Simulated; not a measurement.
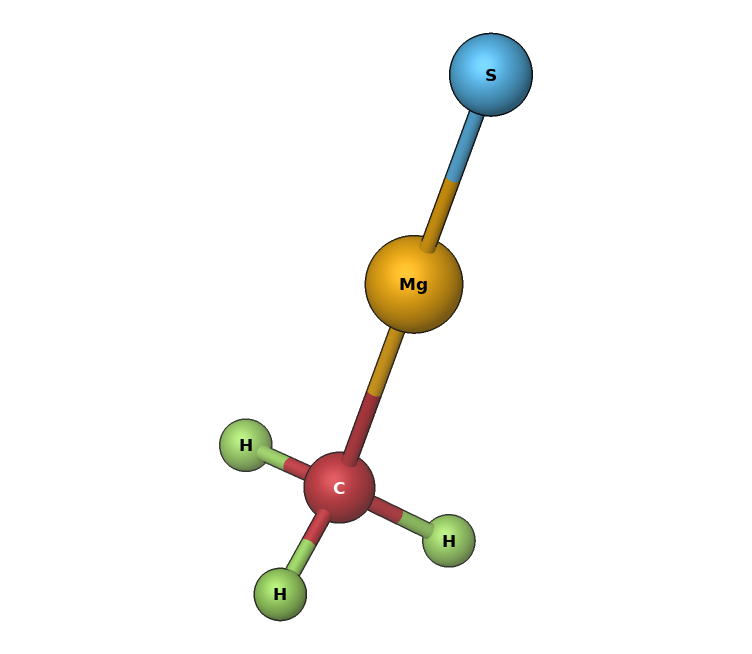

A ball-and-stick model of a molecule. Every bond is drawn as one stick, whatever its order.

Charge −1, singlet. Computed geometry: PBE0-D4/def2-TZVPD optimisation. No frequency run is at hand to confirm it as a minimum.

> Give the formula.

CH3MgS(-), 6 atoms: 1 carbon, 3 hydrogen, 1 magnesium and 1 sulfur.

> How many bonds of each kind are drawn?

3 C–H, 1 C–Mg, 1 Mg–S. Sticks follow a distance rule.

The PBE0-D4/def2-TZVPD run behind this (6 atoms in its input) needed 13 s (wall time) on 2 threads of Arm Neoverse V2. The host was shared, and the program was a development build.
